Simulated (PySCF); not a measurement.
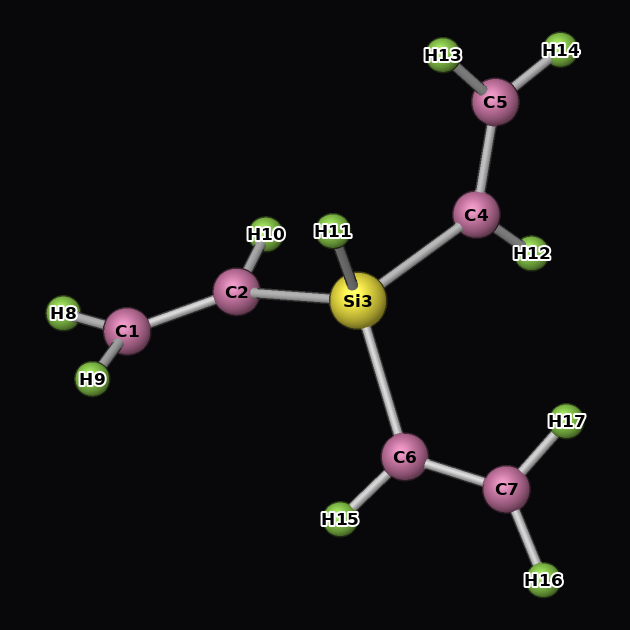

The questions are on isotropic NMR shieldings of the H atoms. Geometry: a frame of a GFN2-xTB molecular-dynamics simulation, not a minimum. Method: GIAO PBE0/pcSseg-1 NMR shielding, non-relativistic, gas phase (PySCF 2.14.0).

List the isotropic NMR shieldings of the H atoms.

```tsv
atom	σ (ppm)
H8	24.70
H9	25.08
H10	24.93
H11	26.26
H12	25.00
H13	24.97
H14	25.08
H15	26.45
H16	24.28
H17	26.37
```

Run time: the PBE0/pcSseg-1 NMR shielding run behind this (17 atoms in its input) took 51 s (wall time) on one thread (processor not recorded).
